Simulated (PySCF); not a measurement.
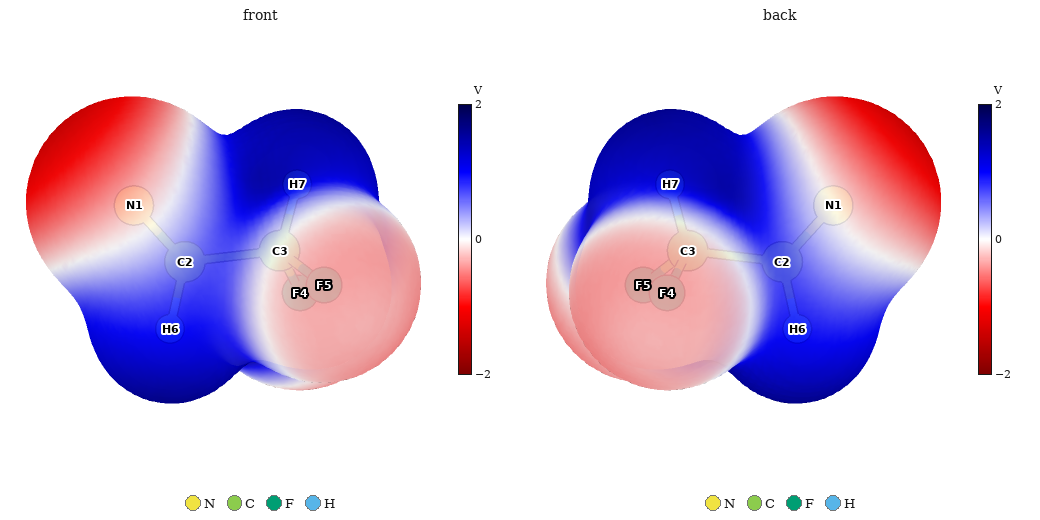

Figure. C2H2F2N (SMILES [N]=CC(F)F) (doublet). The molecular electrostatic potential painted on the density surface at 0.002 e/bohr³, seen from the front and from behind; red is negative and blue positive.

Geometry: GFN2-xTB.

All numbers below come from PySCF 2.14.0, density-fitted response routines, UKS B3LYP, pcH-1 on C F H N, non-relativistic, mean-field spin-orbit, GIAO.

```json
{"atom": "N", "x (Å)": "1.7134", "y (Å)": "0.2514", "z (Å)": "0.8335"}
{"atom": "C", "x (Å)": "0.9129", "y (Å)": "-0.0538", "z (Å)": "-0.0244"}
{"atom": "C", "x (Å)": "-0.6180", "y (Å)": "0.0697", "z (Å)": "0.0907"}
{"atom": "F", "x (Å)": "-1.1791", "y (Å)": "-1.1413", "z (Å)": "-0.0895"}
{"atom": "F", "x (Å)": "-1.0777", "y (Å)": "0.8668", "z (Å)": "-0.8927"}
{"atom": "H", "x (Å)": "1.1825", "y (Å)": "-0.4623", "z (Å)": "-1.0077"}
{"atom": "H", "x (Å)": "-0.9307", "y (Å)": "0.4744", "z (Å)": "1.0629"}
```

Describe the electrostatic potential map.

Answer. The most negative region (about −1.3 V, or −30 kcal/mol for a unit charge) lies over N1, the most positive (about +1.6 V, or +37 kcal/mol for a unit charge) over C3, H6 and H7. N1 is a likely acceptor of a hydrogen bond.

The PySCF run behind this (7 atoms in its input) took 11 s (wall time) on one thread of Arm Neoverse V2, with a peak memory of 0.51 GiB. The host was shared with other jobs.
